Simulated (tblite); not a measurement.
## Run report: C4H8F2Si, geometry relaxation

The run: geometry relaxation of C4H8F2Si. Method and program: GFN2-xTB geometry optimisation, gas phase (tblite 0.8.0).

It belongs to a series of runs on one base structure; here: constitutional isomer.

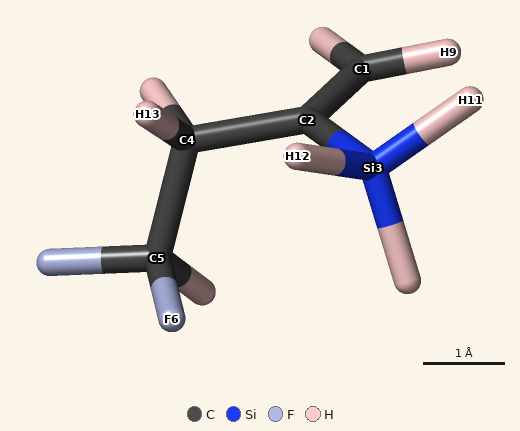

*The input geometry (stick view, seen at a tilt; atoms are numbered from 1 in the order of the input).*

## Input
```
{"job": {"kind": "relax", "xc": "GFN2-xTB", "basis": "xTB"}, "charge": 0, "multiplicity": 1}
C     -1.067700     1.389600     0.906500
C     -0.579400     0.432300     0.103900
Si    -1.546900    -1.111000    -0.323100
C      0.804000     0.555700    -0.523000
C      1.868200    -0.358700     0.108700
F      1.658200    -1.646400    -0.272100
F      3.088200    -0.007100    -0.394400
H     -0.503000     2.294800     1.145700
H     -2.064600     1.325000     1.348300
H     -1.207100    -2.189300     0.629600
H     -3.009400    -0.812900    -0.214200
H     -1.243500    -1.514300    -1.716000
H      0.737900     0.355500    -1.583100
H      1.161000     1.584300    -0.433800
H      1.899600    -0.289400     1.195000
```

The first line tells a small driver script what to run in tblite; the rest is the geometry in Å.

Hardware: 1 CPU thread, shared host.

Command:
```bash
OMP_NUM_THREADS=1 python <driver script> task.json out
```

## What the program printed
```
step      E/eV     max force
  0    -647.78168    1.195
  1    -647.82930    0.454
  2    -647.84524    0.405
  3    -647.85273    0.276
  4    -647.85596    0.121
  5    -647.85762    0.118
  6    -647.85916    0.139
  7    -647.86094    0.110
  8    -647.86207    0.105
  9    -647.86290    0.102
 10    -647.86379    0.104
 11    -647.86496    0.113
 12    -647.86620    0.094
 13    -647.86725    0.085
 14    -647.86813    0.094
 15    -647.86895    0.102
 16    -647.86964    0.077
 17    -647.87008    0.046
 18    -647.87034    0.044
 19    -647.87056    0.049
 20    -647.87082    0.048
 21    -647.87109    0.052
 22    -647.87133    0.045
 23    -647.87152    0.037
 24    -647.87167    0.031
 25    -647.87179    0.028
 26    -647.87188    0.026
 27    -647.87197    0.031
 28    -647.87206    0.027
 29    -647.87217    0.028
 30    -647.87228    0.029
 31    -647.87236    0.024
 32    -647.87241    0.018
 33    -647.87244    0.015
 34    -647.87247    0.015
 35    -647.87250    0.014
 36    -647.87253    0.012
 37    -647.87254    0.009
```

## Trajectory as extended XYZ (Å, eV, eV/Å), 15 of the 38 frames kept, from step=0 to step=37
```
15
Properties=species:S:1:pos:R:3:forces:R:3 step=0 energy=-647.78168
C    -1.0677    1.3896    0.9065    0.2770  -0.2430  -0.3160
C    -0.5794    0.4323    0.1039    0.2790   0.7410   0.4520
Si   -1.5469   -1.1110   -0.3231   -0.7110  -0.6480  -0.1590
C     0.8040    0.5557   -0.5230   -0.3180   0.4050   0.6300
C     1.8682   -0.3587    0.1087   -0.4720   0.3720  -1.0330
F     1.6582   -1.6464   -0.2721    0.1260   0.1320   0.2600
F     3.0882   -0.0071   -0.3944   -0.1640  -0.1900   0.2540
H    -0.5030    2.2948    1.1457   -0.1980  -0.3430  -0.0730
H    -2.0646    1.3250    1.3483    0.4970  -0.0360  -0.2530
H    -1.2071   -2.1893    0.6296   -0.0240   0.1930  -0.1900
H    -3.0094   -0.8129   -0.2142    0.5150  -0.0670  -0.0220
H    -1.2435   -1.5143   -1.7160   -0.0340   0.1020   0.3200
H     0.7379    0.3555   -1.5831    0.0380  -0.3310  -0.2970
H     1.1610    1.5843   -0.4338    0.1070   0.0450   0.1910
H     1.8996   -0.2894    1.1950    0.0810  -0.1330   0.2350
15
Properties=species:S:1:pos:R:3:forces:R:3 step=3 energy=-647.85273
C    -1.0593    1.3882    0.9002    0.0560  -0.0400  -0.0390
C    -0.5735    0.4381    0.1127   -0.0320  -0.2420  -0.1290
Si   -1.5676   -1.1283   -0.3262    0.1570   0.0980   0.0600
C     0.7916    0.5725   -0.5166    0.0040   0.0460  -0.0730
C     1.8488   -0.3430    0.0886   -0.0300   0.0060   0.0900
F     1.6614   -1.6406   -0.2625   -0.0850   0.0750   0.0330
F     3.0809   -0.0143   -0.3860   -0.0770   0.0080   0.0110
H    -0.5092    2.2833    1.1436    0.0820   0.0670   0.0030
H    -2.0425    1.3218    1.3363    0.0290  -0.0670  -0.0300
H    -1.2079   -2.1821    0.6214    0.0100  -0.0270  -0.0160
H    -2.9898   -0.8152   -0.2148   -0.0490   0.0280   0.0150
H    -1.2448   -1.5102   -1.7023    0.0030   0.0060   0.0360
H     0.7380    0.3426   -1.5848   -0.0410  -0.0530   0.0260
H     1.1681    1.5915   -0.4224    0.0330   0.1090   0.1070
H     1.9015   -0.2962    1.1908   -0.0600  -0.0120  -0.0970
15
Properties=species:S:1:pos:R:3:forces:R:3 step=5 energy=-647.85762
C    -1.0545    1.3849    0.8964    0.0260  -0.0110  -0.0010
C    -0.5737    0.4306    0.1094    0.0860   0.0670  -0.0450
Si   -1.5643   -1.1270   -0.3239    0.0180  -0.0050   0.0190
C     0.7903    0.5771   -0.5193    0.0410   0.0020   0.0210
C     1.8442   -0.3399    0.0896   -0.0040   0.0010  -0.0260
F     1.6571   -1.6366   -0.2596   -0.1140   0.0080  -0.0050
F     3.0764   -0.0148   -0.3843   -0.0180   0.0320  -0.0100
H    -0.5062    2.2839    1.1429    0.0480  -0.0360  -0.0470
H    -2.0375    1.3178    1.3329    0.0220  -0.0590  -0.0140
H    -1.2075   -2.1826    0.6196    0.0210  -0.0530   0.0150
H    -2.9887   -0.8141   -0.2141   -0.0140   0.0230   0.0170
H    -1.2448   -1.5093   -1.6985    0.0130  -0.0060  -0.0050
H     0.7361    0.3383   -1.5838   -0.0120   0.0060  -0.0290
H     1.1702    1.5974   -0.4153   -0.0410   0.0010   0.0440
H     1.8985   -0.2976    1.1863   -0.0710   0.0310   0.0670
15
Properties=species:S:1:pos:R:3:forces:R:3 step=8 energy=-647.86207
C    -1.0459    1.3804    0.8924   -0.0080   0.0190   0.0170
C    -0.5656    0.4305    0.1014   -0.0350   0.0290   0.0380
Si   -1.5593   -1.1268   -0.3191   -0.0460  -0.0500  -0.0130
C     0.7940    0.5825   -0.5224   -0.0160   0.0020  -0.0140
C     1.8386   -0.3366    0.0902   -0.0100   0.0010   0.0120
F     1.6369   -1.6314   -0.2577   -0.0410  -0.0010  -0.0130
F     3.0699   -0.0121   -0.3837    0.0240  -0.0410   0.0170
H    -0.4963    2.2795    1.1357    0.0160  -0.0270  -0.0250
H    -2.0286    1.3053    1.3274    0.0220  -0.0180   0.0130
H    -1.2041   -2.1900    0.6193    0.0110  -0.0090   0.0000
H    -2.9875   -0.8100   -0.2107    0.0650   0.0060   0.0210
H    -1.2430   -1.5092   -1.6950    0.0080  -0.0090  -0.0020
H     0.7339    0.3365   -1.5855    0.0590   0.0840  -0.0200
H     1.1672    1.6038   -0.4030   -0.0150  -0.0210  -0.0480
H     1.8855   -0.2945    1.1889   -0.0330   0.0340   0.0180
15
Properties=species:S:1:pos:R:3:forces:R:3 step=11 energy=-647.86496
C    -1.0418    1.3796    0.8923   -0.0030  -0.0370  -0.0180
C    -0.5653    0.4312    0.0990   -0.0230  -0.1010  -0.0450
Si   -1.5587   -1.1326   -0.3176    0.0900   0.0160   0.0000
C     0.7939    0.5857   -0.5256   -0.0270   0.0180  -0.0130
C     1.8334   -0.3347    0.0920   -0.0380   0.0080  -0.0040
F     1.6172   -1.6275   -0.2581    0.0220   0.0170   0.0300
F     3.0685   -0.0178   -0.3798   -0.0230  -0.0770   0.0520
H    -0.4865    2.2747    1.1277   -0.0020   0.0420   0.0220
H    -2.0214    1.2950    1.3280   -0.0220   0.0360   0.0630
H    -1.2001   -2.1968    0.6194    0.0020   0.0050  -0.0070
H    -2.9794   -0.8058   -0.2046   -0.0240   0.0070   0.0240
H    -1.2404   -1.5111   -1.6937    0.0000  -0.0160  -0.0060
H     0.7418    0.3493   -1.5908    0.0300   0.0380  -0.0200
H     1.1629    1.6058   -0.4029    0.0200   0.0480  -0.0230
H     1.8714   -0.2868    1.1928   -0.0020  -0.0010  -0.0560
15
Properties=species:S:1:pos:R:3:forces:R:3 step=13 energy=-647.86725
C    -1.0384    1.3761    0.8910   -0.0070  -0.0350  -0.0070
C    -0.5669    0.4269    0.0953    0.0480   0.0130  -0.0510
Si   -1.5539   -1.1386   -0.3170    0.0500   0.0240  -0.0040
C     0.7914    0.5906   -0.5298    0.0330   0.0350  -0.0300
C     1.8251   -0.3320    0.0928   -0.0200  -0.0040  -0.0210
F     1.6011   -1.6233   -0.2560    0.0140  -0.0190   0.0380
F     3.0661   -0.0299   -0.3717   -0.0170  -0.0400   0.0300
H    -0.4786    2.2720    1.1216   -0.0530  -0.0090   0.0150
H    -2.0153    1.2887    1.3334   -0.0020   0.0570   0.0630
H    -1.1962   -2.2024    0.6189    0.0080  -0.0090   0.0060
H    -2.9717   -0.8017   -0.1971   -0.0320  -0.0100   0.0180
H    -1.2381   -1.5143   -1.6930    0.0000  -0.0270  -0.0270
H     0.7523    0.3648   -1.5974   -0.0180  -0.0130  -0.0250
H     1.1604    1.6107   -0.4054    0.0050   0.0500   0.0180
H     1.8584   -0.2797    1.1925   -0.0080  -0.0130  -0.0240
15
Properties=species:S:1:pos:R:3:forces:R:3 step=16 energy=-647.86964
C    -1.0360    1.3695    0.8895   -0.0030   0.0230   0.0160
C    -0.5638    0.4261    0.0863   -0.0040   0.0770   0.0010
Si   -1.5456   -1.1422   -0.3175   -0.0450  -0.0060  -0.0190
C     0.7933    0.5999   -0.5383    0.0240   0.0070  -0.0150
C     1.8153   -0.3300    0.0916    0.0280  -0.0130   0.0010
F     1.5860   -1.6222   -0.2495   -0.0320  -0.0250   0.0080
F     3.0631   -0.0463   -0.3608    0.0390   0.0080  -0.0210
H    -0.4781    2.2676    1.1176   -0.0340  -0.0100   0.0080
H    -2.0083    1.2890    1.3459    0.0270  -0.0060   0.0070
H    -1.1911   -2.2085    0.6187    0.0110   0.0140  -0.0080
H    -2.9659   -0.7998   -0.1876    0.0410  -0.0340   0.0010
H    -1.2359   -1.5209   -1.6952   -0.0070  -0.0200  -0.0040
H     0.7601    0.3784   -1.6071   -0.0240  -0.0110  -0.0160
H     1.1588    1.6215   -0.4054    0.0100  -0.0030   0.0110
H     1.8437   -0.2742    1.1900   -0.0330   0.0020   0.0300
15
Properties=species:S:1:pos:R:3:forces:R:3 step=18 energy=-647.87034
C    -1.0356    1.3687    0.8900    0.0070   0.0190   0.0010
C    -0.5628    0.4295    0.0826   -0.0250  -0.0020  -0.0050
Si   -1.5443   -1.1427   -0.3187    0.0090   0.0070  -0.0120
C     0.7955    0.6029   -0.5417   -0.0130  -0.0100   0.0050
C     1.8142   -0.3305    0.0913    0.0060   0.0020   0.0050
F     1.5800   -1.6233   -0.2469   -0.0160   0.0100   0.0040
F     3.0643   -0.0509   -0.3587    0.0100  -0.0080  -0.0070
H    -0.4801    2.2666    1.1174    0.0040   0.0380   0.0220
H    -2.0053    1.2891    1.3508    0.0040  -0.0300  -0.0010
H    -1.1889   -2.2094    0.6182    0.0110   0.0290  -0.0180
H    -2.9628   -0.8013   -0.1847    0.0130  -0.0270  -0.0010
H    -1.2357   -1.5243   -1.6965   -0.0100  -0.0140   0.0070
H     0.7607    0.3816   -1.6110   -0.0080   0.0000   0.0060
H     1.1591    1.6247   -0.4048    0.0250  -0.0170  -0.0050
H     1.8375   -0.2726    1.1907   -0.0180   0.0020  -0.0010
15
Properties=species:S:1:pos:R:3:forces:R:3 step=21 energy=-647.87109
C    -1.0342    1.3708    0.8907    0.0020   0.0030  -0.0020
C    -0.5642    0.4338    0.0788    0.0260  -0.0060   0.0080
Si   -1.5416   -1.1421   -0.3216    0.0320   0.0240   0.0030
C     0.7960    0.6047   -0.5443   -0.0050   0.0010   0.0060
C     1.8130   -0.3304    0.0913   -0.0370   0.0040  -0.0030
F     1.5717   -1.6229   -0.2437    0.0070   0.0080  -0.0030
F     3.0659   -0.0571   -0.3572   -0.0450  -0.0180   0.0180
H    -0.4818    2.2707    1.1204    0.0050   0.0100   0.0100
H    -2.0015    1.2846    1.3552   -0.0080  -0.0140  -0.0050
H    -1.1845   -2.2060    0.6153    0.0240   0.0080   0.0040
H    -2.9584   -0.8071   -0.1819   -0.0350  -0.0080  -0.0030
H    -1.2369   -1.5301   -1.6973   -0.0010  -0.0070  -0.0140
H     0.7600    0.3845   -1.6138    0.0050  -0.0010   0.0100
H     1.1632    1.6249   -0.4050    0.0140  -0.0110  -0.0140
H     1.8290   -0.2705    1.1911    0.0150   0.0070  -0.0160
15
Properties=species:S:1:pos:R:3:forces:R:3 step=24 energy=-647.87167
C    -1.0325    1.3729    0.8912   -0.0030  -0.0030   0.0120
C    -0.5628    0.4377    0.0768    0.0050   0.0160   0.0140
Si   -1.5368   -1.1393   -0.3239   -0.0250  -0.0050   0.0030
C     0.7960    0.6072   -0.5466    0.0080   0.0080  -0.0060
C     1.8074   -0.3302    0.0913   -0.0060  -0.0160   0.0060
F     1.5639   -1.6222   -0.2411   -0.0150  -0.0210  -0.0090
F     3.0623   -0.0649   -0.3537   -0.0080   0.0070  -0.0040
H    -0.4828    2.2746    1.1240   -0.0060  -0.0210  -0.0030
H    -1.9982    1.2789    1.3584   -0.0020   0.0050  -0.0100
H    -1.1770   -2.2020    0.6131    0.0290   0.0060   0.0090
H    -2.9573   -0.8134   -0.1797    0.0030  -0.0040  -0.0090
H    -1.2380   -1.5358   -1.6993    0.0030   0.0130  -0.0010
H     0.7603    0.3872   -1.6156    0.0050  -0.0050  -0.0080
H     1.1686    1.6248   -0.4068    0.0060   0.0140  -0.0120
H     1.8226   -0.2675    1.1901    0.0050   0.0060   0.0160
15
Properties=species:S:1:pos:R:3:forces:R:3 step=26 energy=-647.87188
C    -1.0323    1.3733    0.8923   -0.0010  -0.0100   0.0040
C    -0.5617    0.4396    0.0772   -0.0180  -0.0100  -0.0120
Si   -1.5363   -1.1383   -0.3243   -0.0060  -0.0100   0.0030
C     0.7965    0.6083   -0.5475   -0.0020   0.0000   0.0000
C     1.8049   -0.3313    0.0918    0.0110  -0.0040   0.0040
F     1.5606   -1.6233   -0.2411   -0.0160  -0.0030   0.0040
F     3.0600   -0.0669   -0.3528    0.0120   0.0020  -0.0100
H    -0.4833    2.2747    1.1252    0.0010  -0.0020   0.0060
H    -1.9978    1.2773    1.3585   -0.0100   0.0090  -0.0020
H    -1.1722   -2.2002    0.6132    0.0210   0.0150   0.0010
H    -2.9576   -0.8157   -0.1798    0.0080  -0.0020  -0.0070
H    -1.2381   -1.5365   -1.7002    0.0010   0.0200   0.0130
H     0.7608    0.3876   -1.6165    0.0020  -0.0050  -0.0020
H     1.1708    1.6255   -0.4085    0.0040   0.0080  -0.0070
H     1.8214   -0.2662    1.1907   -0.0070  -0.0090   0.0060
15
Properties=species:S:1:pos:R:3:forces:R:3 step=29 energy=-647.87217
C    -1.0323    1.3728    0.8942   -0.0050  -0.0010  -0.0100
C    -0.5626    0.4414    0.0759   -0.0010  -0.0020  -0.0150
Si   -1.5360   -1.1379   -0.3245    0.0220   0.0080   0.0050
C     0.7968    0.6095   -0.5484   -0.0060  -0.0080   0.0050
C     1.8028   -0.3329    0.0926   -0.0010   0.0190  -0.0070
F     1.5542   -1.6247   -0.2402    0.0020   0.0250   0.0130
F     3.0582   -0.0699   -0.3529    0.0010  -0.0170   0.0010
H    -0.4842    2.2745    1.1282    0.0040  -0.0050   0.0070
H    -1.9989    1.2767    1.3585   -0.0050   0.0060   0.0020
H    -1.1618   -2.1949    0.6137    0.0110   0.0030   0.0070
H    -2.9574   -0.8196   -0.1812   -0.0080   0.0010   0.0010
H    -1.2381   -1.5345   -1.6998    0.0050   0.0120  -0.0040
H     0.7616    0.3870   -1.6175    0.0000  -0.0030   0.0100
H     1.1745    1.6268   -0.4122   -0.0150  -0.0190   0.0020
H     1.8189   -0.2662    1.1920   -0.0040  -0.0180  -0.0160
15
Properties=species:S:1:pos:R:3:forces:R:3 step=32 energy=-647.87241
C    -1.0329    1.3722    0.8944   -0.0060   0.0140  -0.0060
C    -0.5636    0.4431    0.0733    0.0030   0.0110   0.0100
Si   -1.5340   -1.1372   -0.3241   -0.0020   0.0010  -0.0040
C     0.7963    0.6101   -0.5492   -0.0010   0.0000  -0.0030
C     1.8007   -0.3324    0.0926   -0.0030  -0.0040   0.0000
F     1.5482   -1.6235   -0.2381    0.0010  -0.0060  -0.0050
F     3.0569   -0.0746   -0.3529    0.0000  -0.0070   0.0010
H    -0.4843    2.2731    1.1312    0.0050  -0.0060   0.0030
H    -1.9998    1.2768    1.3586    0.0030   0.0000  -0.0050
H    -1.1515   -2.1904    0.6149    0.0020  -0.0020   0.0060
H    -2.9572   -0.8228   -0.1820    0.0080  -0.0040   0.0070
H    -1.2373   -1.5311   -1.7000    0.0070   0.0040  -0.0120
H     0.7624    0.3863   -1.6177   -0.0040  -0.0050  -0.0040
H     1.1755    1.6265   -0.4147   -0.0160   0.0010   0.0090
H     1.8160   -0.2679    1.1916    0.0040   0.0050   0.0030
15
Properties=species:S:1:pos:R:3:forces:R:3 step=34 energy=-647.87247
C    -1.0334    1.3730    0.8939    0.0020   0.0040  -0.0010
C    -0.5637    0.4439    0.0732   -0.0070  -0.0070   0.0010
Si   -1.5333   -1.1369   -0.3241    0.0000  -0.0070  -0.0050
C     0.7961    0.6100   -0.5495   -0.0020   0.0010   0.0000
C     1.8001   -0.3324    0.0926    0.0010  -0.0110   0.0020
F     1.5471   -1.6233   -0.2379   -0.0030  -0.0130  -0.0060
F     3.0567   -0.0763   -0.3528    0.0010   0.0000  -0.0010
H    -0.4837    2.2724    1.1321    0.0060   0.0090   0.0040
H    -2.0000    1.2769    1.3583   -0.0030   0.0030  -0.0040
H    -1.1491   -2.1897    0.6157   -0.0020   0.0060  -0.0040
H    -2.9567   -0.8236   -0.1815    0.0090  -0.0050   0.0070
H    -1.2365   -1.5299   -1.7010    0.0040   0.0050   0.0000
H     0.7624    0.3858   -1.6179   -0.0050  -0.0030  -0.0030
H     1.1742    1.6263   -0.4145   -0.0050   0.0120   0.0050
H     1.8156   -0.2681    1.1915    0.0020   0.0070   0.0050
15
Properties=species:S:1:pos:R:3:forces:R:3 step=37 energy=-647.87254
C    -1.0339    1.3743    0.8933    0.0050  -0.0060   0.0040
C    -0.5644    0.4445    0.0731    0.0000  -0.0030  -0.0030
Si   -1.5323   -1.1371   -0.3248    0.0040   0.0000  -0.0010
C     0.7956    0.6099   -0.5497    0.0000  -0.0020   0.0050
C     1.7994   -0.3334    0.0927   -0.0010   0.0000  -0.0010
F     1.5453   -1.6244   -0.2380   -0.0020   0.0010   0.0020
F     3.0562   -0.0785   -0.3528   -0.0030   0.0000  -0.0010
H    -0.4829    2.2725    1.1338   -0.0020   0.0030  -0.0030
H    -2.0007    1.2776    1.3574   -0.0010   0.0080  -0.0040
H    -1.1458   -2.1876    0.6162   -0.0020   0.0000  -0.0050
H    -2.9555   -0.8257   -0.1805   -0.0010  -0.0040   0.0050
H    -1.2351   -1.5278   -1.7022    0.0030   0.0020   0.0000
H     0.7617    0.3848   -1.6182   -0.0030   0.0050   0.0060
H     1.1725    1.6269   -0.4141    0.0010  -0.0030  -0.0010
H     1.8154   -0.2678    1.1918   -0.0010  -0.0010  -0.0030
```

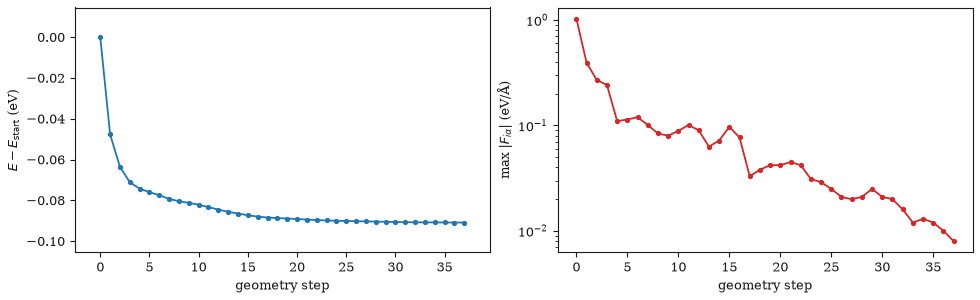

*Progress of the relaxation, step by step (steps are counted from 0).*

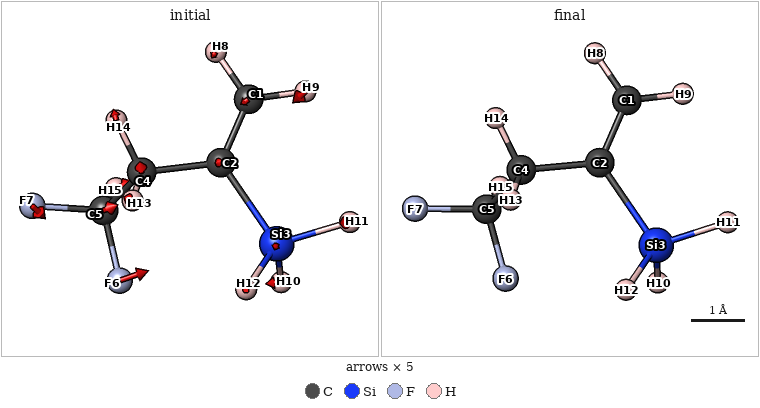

*Before (left) and after (right) the relaxation, at one scale (ball-and-stick view, seen at a tilt). The red arrows give the displacements, magnified 5 times.*

The atom that moves furthest after the best rigid fit is F6 (0.12 Å). By element the largest moves are F 0.12 Å, H 0.09 Å, C 0.08 Å, Si 0.03 Å. Among the contacts that change: Si3–H11 1.497 → 1.464 Å, C2–Si3 1.871 → 1.896 Å, C2–C4 1.524 → 1.505 Å, C4–C5 1.539 → 1.520 Å. Among the angles that change: C2–C4–C5 114.3° → 110.7°, H13–C4–H14 105.9° → 108.9°, C4–C5–F7 108.3° → 110.9°. Over 37 geometry steps the energy falls by 0.091 eV. Largest force component: 1 eV/Å at the start, 0.008 eV/Å at the end. (Atoms are counted from 1 in the order of the input.)

## Summary

- outcome: converged
- total energy: −647.8725 eV
- peak memory: 0.18 GiB

Cost: the GFN2-xTB geometry optimisation behind this (15 atoms in its input) took 0.36 s on one thread of Arm Neoverse N1. The machine was shared with other jobs, which can slow a run.
